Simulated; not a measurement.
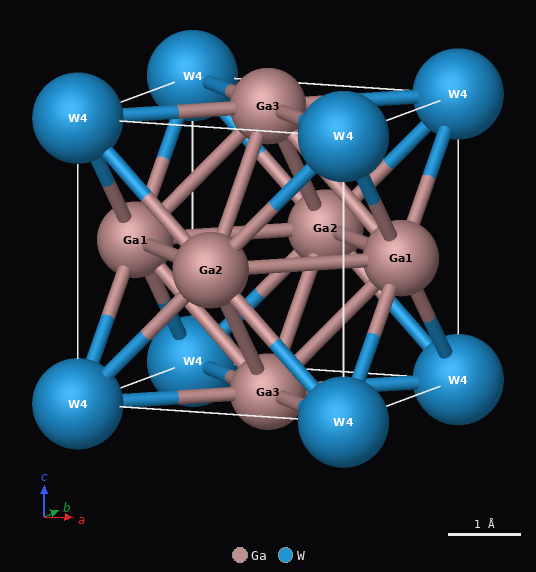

This is the input geometry for a relaxation of solid Ga3W (built on the Cu3Au (L1_2)_221 type) (coarse preliminary run). Style: ball-and-stick. Shown: the cell of the calculation, slightly off an axis.

Case: Cu3Au (L1_2) type (Pm-3m, No. 221).

Level of theory: DFT PBE, scalar-relativistic, plane waves, PAW.

Input
```yaml
crystal:
  lattice:
    - [4.0651971057, 0.0, 0.0]
    - [0.0, 4.0651971057, 0.0]
    - [0.0, 0.0, 4.0651971057]
  atoms:
    - { symbol: Ga, position: [0.0, 0.5, 0.5] }
    - { symbol: Ga, position: [0.5, 0.0, 0.5] }
    - { symbol: Ga, position: [0.5, 0.5, 0.0] }
    - { symbol: W, position: [0.0, 0.0, 0.0] }
basis:
  ecutwfc: 420
kpoints:
  mp_grid: { grid: [4, 4, 4] }
hamiltonian:
  xc: pbe
scf:
  occupations: { method: gaussian, width: 0.1 }
  lower_state_search: "off"
output:
  forces: true
  stress: true
  eigenvalues: true
relax:
  adjacent_minimum: "off"
  f_tol: 0.04
  max_steps: 70
  cell: { stress_tol: 0.4 }
```

Command:
```bash
dft run input.yaml --threads 1 --pin off --max-ram 2560MiB --backend cpu --events-out ev --progress --plain --runs-dir out
```

**What does the optimiser find from here?**

The atoms keep their places relative to the cell (all moves are under 0.005 Å). The drawn cell changes as follows: a = b = c 4.065 → 3.979 Å (−2.1 %); the volume changes by −6.3 %. Some distances before and after: Ga1–W4 2.875 → 2.813 Å, Ga1–Ga2 2.875 → 2.813 Å. The space group stays Pm-3m (No. 221). After 2 accepted moves (4 points after the start) the energy has fallen by 23.8 meV per atom. All forces vanish by symmetry, so only the cell relaxes. Pressure: −6.93 GPa at the start and 0.13 GPa at the end. The line search rejected the trial step at point 1 of the run, counted from 0. The SCF was repeated once at an unchanged geometry on a basis and grid sized afresh for the cell, which shifted the energy by 0.4 meV per atom at most. Cost: 9.1 s on 1 thread of Arm Neoverse V1, on a shared host, peak memory 0.33 GiB.

History of the run:

```tsv
step	E − E(0), meV/atom	pressure, GPa	volume, Å³/atom	note
0	0.00	-6.93	16.795	
1	0.63	9.16	14.821	rejected
2	-23.83	-0.97	15.884	
3	-24.26	0.13	15.745	
4	-23.82	0.13	15.745	same geometry, new basis
```

Final geometry:

```xyz
4
Lattice="3.9786 0.0000 0.0000 0.0000 3.9786 0.0000 0.0000 0.0000 3.9786" Properties=species:S:1:pos:R:3 pbc="T T T"
Ga    3.9786    1.9893    1.9893
Ga    1.9893    3.9786    1.9893
Ga    1.9893    1.9893    3.9786
W     3.9786    3.9786    3.9786
```

After the run, drawn alike:

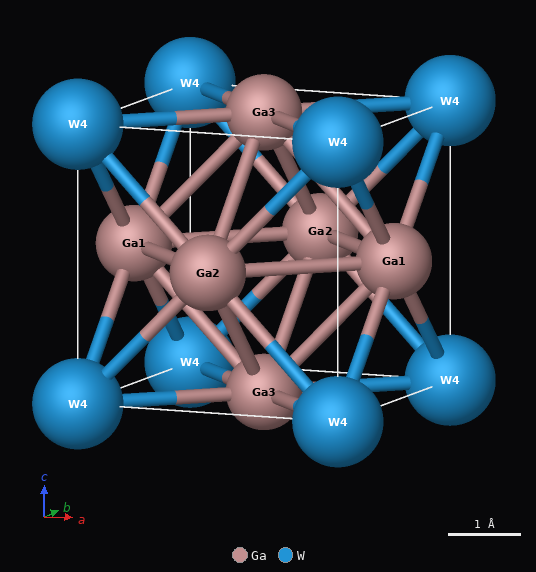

Limits of the set-up: the k-point mesh may be coarse for a cell with partly filled bands.
